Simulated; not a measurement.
## Run report: CH6AlF, molecular dynamics (part 1 of 3)

The run: molecular dynamics of CH6AlF. Method and program: RKS B3LYP-D4/def2-SVP.

It belongs to a series of runs on one base structure; here: dynamics from the highest image of the converged band. Figures and captions count atoms from 1; the log counts them from 0 in places.

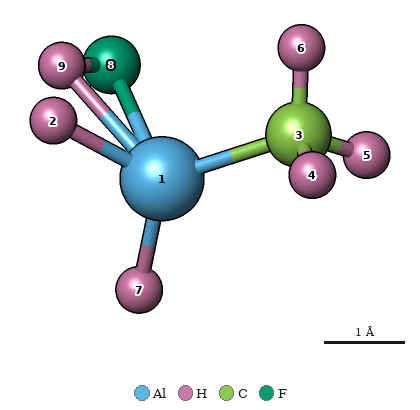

*The starting structure (ball-and-stick view, seen at a tilt; atoms are numbered from 1 in the order of the input). Sticks mark near contacts.*

Bond lengths as drawn: Al–C 1.95 Å, Al–F 2.02 Å, Al–H 1.58 to 1.95 Å, C–H 1.10 Å and F–H 1.01 Å.

### Input file
```yaml
crystal:
  periodic: [false, false, false]
  atoms:
    - { symbol: Al, position_ang: [0.018291, 0.143676, -0.011292] }
    - { symbol: H, position_ang: [0.09921, -0.107278, 1.646863] }
    - { symbol: C, position_ang: [1.711101, -0.02011, -0.970732] }
    - { symbol: H, position_ang: [1.970221, -1.083169, -1.122886] }
    - { symbol: H, position_ang: [1.670824, 0.444057, -1.971035] }
    - { symbol: H, position_ang: [2.547509, 0.440304, -0.418221] }
    - { symbol: H, position_ang: [-1.414696, -0.101779, -0.632163] }
    - { symbol: F, position_ang: [-0.048927, 1.948889, 0.89571] }
    - { symbol: H, position_ang: [0.019168, 1.23351, 1.609955] }
basis:
  gaussian: { orbitals: def2-SVP }
hamiltonian:
  xc: b3lyp
  dispersion: d4
md:
  timestep: 0.5
  n_steps: 200
  ensemble: nve
  temperature: 300.0
  initial_velocities: maxwell_boltzmann
  seed: 6487
```

Machine: 1 thread of Intel Xeon (Granite Rapids), 192 GiB of memory available, shared host.

Run as:
```bash
dft run input.yaml --threads 1 --pin off --max-ram 2048MiB --backend cpu --events-out ev --progress --plain --runs-dir out
```

### What the program printed
```
Engine: dft, x86_64-unknown-linux-gnu
Functional definition: B3LYP
  parameter a0 = 0.2
  parameter ax = 0.72
  parameter ac = 0.81
  exchange = (1 - a0 - ax)*slater_x + ax*b88_x + a0*exact_x
  correlation = (1 - ac)*vwn_rpa_c + ac*lyp_c
802 factors; integrals over basis functions are off by at most 4.0e-4 eV
mean field evaluation 1: about -10438.0017 eV, gradient 5.2e1 eV
mean field evaluation 2: about -10433.5657 eV, gradient 6.5e1 eV
mean field evaluation 4: about -10444.3249 eV, gradient 2.9e0 eV
mean field evaluation 8: about -10444.3461 eV, gradient 3.9e-2 eV
mean field -10444.34607102 eV, -383.8226386779 hartree, gradient 4.2e-5 eV, S^2 0.000000; 0 other end points of the search recorded, 0 dependent functions left out
the calculation of the forces begins
reference -10444.34630792 eV, -383.8226473840 hartree; 17, 17 occupied and 59, 59 virtual orbitals, 802 factors
md step     0: t =     0.00 fs  T =   300.0 K  F+E_penalty+E_count = -10444.52713575 eV  E_kin = 0.271446 eV  conserved = -10444.25568975 eV  (22 SCF iters)
these checks for a lower state are left out or cut short: starts, cluster_reference, orbital_swaps, neighbouring_geometries, increment
802 factors; integrals over basis functions are off by at most 4.0e-4 eV
mean field evaluation 16: about -10444.3331 eV, gradient 2.9e-3 eV
mean field -10444.33910289 eV, -383.8223826040 hartree, gradient 4.0e-5 eV, S^2 0.000000; 0 other end points of the search recorded, 0 dependent functions left out
the calculation of the forces begins
reference -10444.33934012 eV, -383.8223913220 hartree; 17, 17 occupied and 59, 59 virtual orbitals, 802 factors
md step     1: t =     0.50 fs  T =   292.4 K  F+E_penalty+E_count = -10444.52025454 eV  E_kin = 0.264600 eV  conserved = -10444.25565454 eV  (24 SCF iters, 3 dispersion substeps)
[... from here on the SCF iterations and repeated set-up lines of each step are left out, up to the last step ...]
md step     2: t =     1.00 fs  T =   270.2 K  F+E_penalty+E_count = -10444.49981109 eV  E_kin = 0.244466 eV  conserved = -10444.25534515 eV  (24 SCF iters, 3 dispersion substeps)
md step     3: t =     1.50 fs  T =   238.9 K  F+E_penalty+E_count = -10444.47098457 eV  E_kin = 0.216148 eV  conserved = -10444.25483609 eV  (23 SCF iters, 3 dispersion substeps)
md step     4: t =     2.00 fs  T =   207.3 K  F+E_penalty+E_count = -10444.44189161 eV  E_kin = 0.187564 eV  conserved = -10444.25432721 eV  (23 SCF iters, 3 dispersion substeps)
md step     5: t =     2.50 fs  T =   183.9 K  F+E_penalty+E_count = -10444.42048880 eV  E_kin = 0.166436 eV  conserved = -10444.25405313 eV  (24 SCF iters, 3 dispersion substeps)
md step     6: t =     3.00 fs  T =   173.4 K  F+E_penalty+E_count = -10444.41105559 eV  E_kin = 0.156926 eV  conserved = -10444.25412921 eV  (24 SCF iters, 3 dispersion substeps)
md step     7: t =     3.50 fs  T =   174.6 K  F+E_penalty+E_count = -10444.41247696 eV  E_kin = 0.158006 eV  conserved = -10444.25447064 eV  (23 SCF iters, 3 dispersion substeps)
md step     8: t =     4.00 fs  T =   181.9 K  F+E_penalty+E_count = -10444.41947758 eV  E_kin = 0.164612 eV  conserved = -10444.25486530 eV  (23 SCF iters, 3 dispersion substeps)
md step     9: t =     4.50 fs  T =   188.6 K  F+E_penalty+E_count = -10444.42578829 eV  E_kin = 0.170666 eV  conserved = -10444.25512196 eV  (23 SCF iters, 3 dispersion substeps)
md step    10: t =     5.00 fs  T =   190.0 K  F+E_penalty+E_count = -10444.42709041 eV  E_kin = 0.171925 eV  conserved = -10444.25516504 eV  (24 SCF iters, 3 dispersion substeps)
md step    11: t =     5.50 fs  T =   184.9 K  F+E_penalty+E_count = -10444.42229820 eV  E_kin = 0.167270 eV  conserved = -10444.25502800 eV  (23 SCF iters, 3 dispersion substeps)
md step    12: t =     6.00 fs  T =   175.0 K  F+E_penalty+E_count = -10444.41317766 eV  E_kin = 0.158382 eV  conserved = -10444.25479535 eV  (23 SCF iters, 3 dispersion substeps)
md step    13: t =     6.50 fs  T =   164.2 K  F+E_penalty+E_count = -10444.40311034 eV  E_kin = 0.148559 eV  conserved = -10444.25455156 eV  (24 SCF iters, 3 dispersion substeps)
md step    14: t =     7.00 fs  T =   156.3 K  F+E_penalty+E_count = -10444.39577976 eV  E_kin = 0.141422 eV  conserved = -10444.25435798 eV  (24 SCF iters, 3 dispersion substeps)
md step    15: t =     7.50 fs  T =   154.6 K  F+E_penalty+E_count = -10444.39417024 eV  E_kin = 0.139919 eV  conserved = -10444.25425084 eV  (24 SCF iters, 3 dispersion substeps)
md step    16: t =     8.00 fs  T =   161.0 K  F+E_penalty+E_count = -10444.39994793 eV  E_kin = 0.145700 eV  conserved = -10444.25424795 eV  (24 SCF iters, 3 dispersion substeps)
md step    17: t =     8.50 fs  T =   175.5 K  F+E_penalty+E_count = -10444.41315511 eV  E_kin = 0.158803 eV  conserved = -10444.25435225 eV  (24 SCF iters, 3 dispersion substeps)
md step    18: t =     9.00 fs  T =   196.3 K  F+E_penalty+E_count = -10444.43215593 eV  E_kin = 0.177602 eV  conserved = -10444.25455406 eV  (25 SCF iters, 3 dispersion substeps)
md step    19: t =     9.50 fs  T =   219.9 K  F+E_penalty+E_count = -10444.45381822 eV  E_kin = 0.198992 eV  conserved = -10444.25482574 eV  (23 SCF iters, 3 dispersion substeps)
md step    20: t =    10.00 fs  T =   241.9 K  F+E_penalty+E_count = -10444.47399148 eV  E_kin = 0.218874 eV  conserved = -10444.25511722 eV  (24 SCF iters, 3 dispersion substeps)
md step    21: t =    10.50 fs  T =   257.5 K  F+E_penalty+E_count = -10444.48835732 eV  E_kin = 0.233008 eV  conserved = -10444.25534959 eV  (24 SCF iters, 3 dispersion substeps)
md step    22: t =    11.00 fs  T =   263.3 K  F+E_penalty+E_count = -10444.49368945 eV  E_kin = 0.238264 eV  conserved = -10444.25542561 eV  (24 SCF iters, 3 dispersion substeps)
md step    23: t =    11.50 fs  T =   258.7 K  F+E_penalty+E_count = -10444.48934091 eV  E_kin = 0.234080 eV  conserved = -10444.25526057 eV  (24 SCF iters, 3 dispersion substeps)
md step    24: t =    12.00 fs  T =   247.1 K  F+E_penalty+E_count = -10444.47843864 eV  E_kin = 0.223596 eV  conserved = -10444.25484308 eV  (24 SCF iters, 3 dispersion substeps)
md step    25: t =    12.50 fs  T =   236.1 K  F+E_penalty+E_count = -10444.46790523 eV  E_kin = 0.213616 eV  conserved = -10444.25428921 eV  (23 SCF iters, 3 dispersion substeps)
md step    26: t =    13.00 fs  T =   235.1 K  F+E_penalty+E_count = -10444.46656579 eV  E_kin = 0.212738 eV  conserved = -10444.25382812 eV  (25 SCF iters, 3 dispersion substeps)
md step    27: t =    13.50 fs  T =   251.9 K  F+E_penalty+E_count = -10444.48164043 eV  E_kin = 0.227956 eV  conserved = -10444.25368415 eV  (25 SCF iters, 3 dispersion substeps)
md step    28: t =    14.00 fs  T =   289.0 K  F+E_penalty+E_count = -10444.51539238 eV  E_kin = 0.261466 eV  conserved = -10444.25392672 eV  (23 SCF iters, 3 dispersion substeps)
md step    29: t =    14.50 fs  T =   342.3 K  F+E_penalty+E_count = -10444.56409831 eV  E_kin = 0.309675 eV  conserved = -10444.25442299 eV  (24 SCF iters, 3 dispersion substeps)
md step    30: t =    15.00 fs  T =   403.5 K  F+E_penalty+E_count = -10444.62001581 eV  E_kin = 0.365077 eV  conserved = -10444.25493861 eV  (24 SCF iters, 3 dispersion substeps)
md step    31: t =    15.50 fs  T =   463.8 K  F+E_penalty+E_count = -10444.67492444 eV  E_kin = 0.419643 eV  conserved = -10444.25528187 eV  (24 SCF iters, 3 dispersion substeps)
md step    32: t =    16.00 fs  T =   516.9 K  F+E_penalty+E_count = -10444.72312047 eV  E_kin = 0.467742 eV  conserved = -10444.25537841 eV  (24 SCF iters, 3 dispersion substeps)
md step    33: t =    16.50 fs  T =   560.8 K  F+E_penalty+E_count = -10444.76269931 eV  E_kin = 0.507444 eV  conserved = -10444.25525483 eV  (24 SCF iters, 3 dispersion substeps)
md step    34: t =    17.00 fs  T =   597.1 K  F+E_penalty+E_count = -10444.79526589 eV  E_kin = 0.540278 eV  conserved = -10444.25498744 eV  (23 SCF iters, 3 dispersion substeps)
md step    35: t =    17.50 fs  T =   630.1 K  F+E_penalty+E_count = -10444.82480389 eV  E_kin = 0.570143 eV  conserved = -10444.25466099 eV  (24 SCF iters, 3 dispersion substeps)
md step    36: t =    18.00 fs  T =   665.3 K  F+E_penalty+E_count = -10444.85634018 eV  E_kin = 0.601989 eV  conserved = -10444.25435072 eV  (23 SCF iters, 3 dispersion substeps)
md step    37: t =    18.50 fs  T =   708.0 K  F+E_penalty+E_count = -10444.89471672 eV  E_kin = 0.640596 eV  conserved = -10444.25412082 eV  (26 SCF iters, 3 dispersion substeps)
md step    38: t =    19.00 fs  T =   762.0 K  F+E_penalty+E_count = -10444.94354081 eV  E_kin = 0.689515 eV  conserved = -10444.25402561 eV  (27 SCF iters, 3 dispersion substeps)
md step    39: t =    19.50 fs  T =   829.1 K  F+E_penalty+E_count = -10445.00431020 eV  E_kin = 0.750200 eV  conserved = -10444.25411035 eV  (24 SCF iters, 3 dispersion substeps)
md step    40: t =    20.00 fs  T =   907.7 K  F+E_penalty+E_count = -10445.07573650 eV  E_kin = 0.821336 eV  conserved = -10444.25440085 eV  (27 SCF iters, 3 dispersion substeps)
md step    41: t =    20.50 fs  T =   993.1 K  F+E_penalty+E_count = -10445.15342306 eV  E_kin = 0.898543 eV  conserved = -10444.25487979 eV  (26 SCF iters, 3 dispersion substeps)
md step    42: t =    21.00 fs  T =  1077.3 K  F+E_penalty+E_count = -10445.23025536 eV  E_kin = 0.974804 eV  conserved = -10444.25545168 eV  (26 SCF iters, 3 dispersion substeps)
md step    43: t =    21.50 fs  T =  1151.7 K  F+E_penalty+E_count = -10445.29801460 eV  E_kin = 1.042095 eV  conserved = -10444.25591913 eV  (26 SCF iters, 3 dispersion substeps)
md step    44: t =    22.00 fs  T =  1209.6 K  F+E_penalty+E_count = -10445.35046238 eV  E_kin = 1.094434 eV  conserved = -10444.25602855 eV  (27 SCF iters, 3 dispersion substeps)
md step    45: t =    22.50 fs  T =  1250.4 K  F+E_penalty+E_count = -10445.38704325 eV  E_kin = 1.131407 eV  conserved = -10444.25563631 eV  (27 SCF iters, 3 dispersion substeps)
md step    46: t =    23.00 fs  T =  1281.8 K  F+E_penalty+E_count = -10445.41468141 eV  E_kin = 1.159764 eV  conserved = -10444.25491717 eV  (26 SCF iters, 3 dispersion substeps)
md step    47: t =    23.50 fs  T =  1315.7 K  F+E_penalty+E_count = -10445.44482334 eV  E_kin = 1.190473 eV  conserved = -10444.25435083 eV  (27 SCF iters, 3 dispersion substeps)
md step    48: t =    24.00 fs  T =  1361.5 K  F+E_penalty+E_count = -10445.48624017 eV  E_kin = 1.231889 eV  conserved = -10444.25435136 eV  (27 SCF iters, 3 dispersion substeps)
md step    49: t =    24.50 fs  T =  1419.2 K  F+E_penalty+E_count = -10445.53900206 eV  E_kin = 1.284107 eV  conserved = -10444.25489480 eV  (26 SCF iters, 3 dispersion substeps)
md step    50: t =    25.00 fs  T =  1480.1 K  F+E_penalty+E_count = -10445.59481982 eV  E_kin = 1.339224 eV  conserved = -10444.25559563 eV  (26 SCF iters, 3 dispersion substeps)
md step    51: t =    25.50 fs  T =  1532.6 K  F+E_penalty+E_count = -10445.64276794 eV  E_kin = 1.386700 eV  conserved = -10444.25606779 eV  (27 SCF iters, 3 dispersion substeps)
md step    52: t =    26.00 fs  T =  1568.3 K  F+E_penalty+E_count = -10445.67521287 eV  E_kin = 1.419056 eV  conserved = -10444.25615639 eV  (27 SCF iters, 3 dispersion substeps)
md step    53: t =    26.50 fs  T =  1585.3 K  F+E_penalty+E_count = -10445.69036677 eV  E_kin = 1.434438 eV  conserved = -10444.25592914 eV  (27 SCF iters, 3 dispersion substeps)
md step    54: t =    27.00 fs  T =  1586.8 K  F+E_penalty+E_count = -10445.69136777 eV  E_kin = 1.435805 eV  conserved = -10444.25556249 eV  (27 SCF iters, 3 dispersion substeps)
md step    55: t =    27.50 fs  T =  1578.6 K  F+E_penalty+E_count = -10445.68360640 eV  E_kin = 1.428370 eV  conserved = -10444.25523675 eV  (27 SCF iters, 3 dispersion substeps)
md step    56: t =    28.00 fs  T =  1566.0 K  F+E_penalty+E_count = -10445.67199287 eV  E_kin = 1.416914 eV  conserved = -10444.25507898 eV  (26 SCF iters, 3 dispersion substeps)
md step    57: t =    28.50 fs  T =  1551.6 K  F+E_penalty+E_count = -10445.65902177 eV  E_kin = 1.403895 eV  conserved = -10444.25512679 eV  (27 SCF iters, 3 dispersion substeps)
md step    58: t =    29.00 fs  T =  1535.0 K  F+E_penalty+E_count = -10445.64415387 eV  E_kin = 1.388858 eV  conserved = -10444.25529544 eV  (24 SCF iters, 3 dispersion substeps)
md step    59: t =    29.50 fs  T =  1513.8 K  F+E_penalty+E_count = -10445.62512431 eV  E_kin = 1.369736 eV  conserved = -10444.25538783 eV  (25 SCF iters, 3 dispersion substeps)
md step    60: t =    30.00 fs  T =  1487.3 K  F+E_penalty+E_count = -10445.60095530 eV  E_kin = 1.345736 eV  conserved = -10444.25521903 eV  (26 SCF iters, 3 dispersion substeps)
md step    61: t =    30.50 fs  T =  1458.6 K  F+E_penalty+E_count = -10445.57458351 eV  E_kin = 1.319748 eV  conserved = -10444.25483570 eV  (24 SCF iters, 3 dispersion substeps)
md step    62: t =    31.00 fs  T =  1433.8 K  F+E_penalty+E_count = -10445.55189335 eV  E_kin = 1.297292 eV  conserved = -10444.25460162 eV  (23 SCF iters, 3 dispersion substeps)
md step    63: t =    31.50 fs  T =  1416.2 K  F+E_penalty+E_count = -10445.53628593 eV  E_kin = 1.281403 eV  conserved = -10444.25488285 eV  (24 SCF iters, 3 dispersion substeps)
md step    64: t =    32.00 fs  T =  1401.3 K  F+E_penalty+E_count = -10445.52352709 eV  E_kin = 1.267942 eV  conserved = -10444.25558505 eV  (24 SCF iters, 3 dispersion substeps)
md step    65: t =    32.50 fs  T =  1378.2 K  F+E_penalty+E_count = -10445.50324546 eV  E_kin = 1.247056 eV  conserved = -10444.25618953 eV  (24 SCF iters, 3 dispersion substeps)
md step    66: t =    33.00 fs  T =  1337.6 K  F+E_penalty+E_count = -10445.46654073 eV  E_kin = 1.210293 eV  conserved = -10444.25624810 eV  (24 SCF iters, 3 dispersion substeps)
md step    67: t =    33.50 fs  T =  1278.8 K  F+E_penalty+E_count = -10445.41275122 eV  E_kin = 1.157050 eV  conserved = -10444.25570084 eV  (24 SCF iters, 3 dispersion substeps)
md step    68: t =    34.00 fs  T =  1210.9 K  F+E_penalty+E_count = -10445.35049423 eV  E_kin = 1.095671 eV  conserved = -10444.25482330 eV  (23 SCF iters, 3 dispersion substeps)
md step    69: t =    34.50 fs  T =  1148.8 K  F+E_penalty+E_count = -10445.29344000 eV  E_kin = 1.039415 eV  conserved = -10444.25402497 eV  (23 SCF iters, 3 dispersion substeps)
md step    70: t =    35.00 fs  T =  1105.5 K  F+E_penalty+E_count = -10445.25392530 eV  E_kin = 1.000273 eV  conserved = -10444.25365274 eV  (24 SCF iters, 3 dispersion substeps)
md step    71: t =    35.50 fs  T =  1087.3 K  F+E_penalty+E_count = -10445.23767687 eV  E_kin = 0.983834 eV  conserved = -10444.25384289 eV  (26 SCF iters, 3 dispersion substeps)
md step    72: t =    36.00 fs  T =  1091.2 K  F+E_penalty+E_count = -10445.24180112 eV  E_kin = 0.987327 eV  conserved = -10444.25447449 eV  (26 SCF iters, 3 dispersion substeps)
md step    73: t =    36.50 fs  T =  1106.7 K  F+E_penalty+E_count = -10445.25655709 eV  E_kin = 1.001328 eV  conserved = -10444.25522874 eV  (27 SCF iters, 3 dispersion substeps)
md step    74: t =    37.00 fs  T =  1121.2 K  F+E_penalty+E_count = -10445.27016669 eV  E_kin = 1.014443 eV  conserved = -10444.25572362 eV  (26 SCF iters, 3 dispersion substeps)
md step    75: t =    37.50 fs  T =  1126.3 K  F+E_penalty+E_count = -10445.27478602 eV  E_kin = 1.019109 eV  conserved = -10444.25567748 eV  (27 SCF iters, 3 dispersion substeps)
md step    76: t =    38.00 fs  T =  1122.7 K  F+E_penalty+E_count = -10445.27089440 eV  E_kin = 1.015808 eV  conserved = -10444.25508681 eV  (26 SCF iters, 3 dispersion substeps)
md step    77: t =    38.50 fs  T =  1119.4 K  F+E_penalty+E_count = -10445.26722117 eV  E_kin = 1.012889 eV  conserved = -10444.25433175 eV  (27 SCF iters, 3 dispersion substeps)
md step    78: t =    39.00 fs  T =  1128.4 K  F+E_penalty+E_count = -10445.27493209 eV  E_kin = 1.020966 eV  conserved = -10444.25396570 eV  (25 SCF iters, 3 dispersion substeps)
md step    79: t =    39.50 fs  T =  1155.2 K  F+E_penalty+E_count = -10445.29949176 eV  E_kin = 1.045275 eV  conserved = -10444.25421709 eV  (27 SCF iters, 3 dispersion substeps)
md step    80: t =    40.00 fs  T =  1196.4 K  F+E_penalty+E_count = -10445.33728500 eV  E_kin = 1.082497 eV  conserved = -10444.25478759 eV  (26 SCF iters, 3 dispersion substeps)
md step    81: t =    40.50 fs  T =  1242.8 K  F+E_penalty+E_count = -10445.37978267 eV  E_kin = 1.124551 eV  conserved = -10444.25523143 eV  (26 SCF iters, 3 dispersion substeps)
md step    82: t =    41.00 fs  T =  1287.2 K  F+E_penalty+E_count = -10445.42007338 eV  E_kin = 1.164703 eV  conserved = -10444.25537066 eV  (26 SCF iters, 3 dispersion substeps)
md step    83: t =    41.50 fs  T =  1326.7 K  F+E_penalty+E_count = -10445.45573804 eV  E_kin = 1.200421 eV  conserved = -10444.25531719 eV  (27 SCF iters, 3 dispersion substeps)
md step    84: t =    42.00 fs  T =  1361.7 K  F+E_penalty+E_count = -10445.48737688 eV  E_kin = 1.232111 eV  conserved = -10444.25526563 eV  (26 SCF iters, 3 dispersion substeps)
md step    85: t =    42.50 fs  T =  1392.9 K  F+E_penalty+E_count = -10445.51566410 eV  E_kin = 1.260328 eV  conserved = -10444.25533612 eV  (26 SCF iters, 3 dispersion substeps)
md step    86: t =    43.00 fs  T =  1419.0 K  F+E_penalty+E_count = -10445.53948842 eV  E_kin = 1.283954 eV  conserved = -10444.25553437 eV  (27 SCF iters, 3 dispersion substeps)
```

Timing: the B3LYP-D4/def2-SVP dynamics run behind this (9 atoms in its input) took 3.9 min on one thread of Intel Xeon 6975P-C (Granite Rapids). The machine was shared with other jobs. The program was a development build.
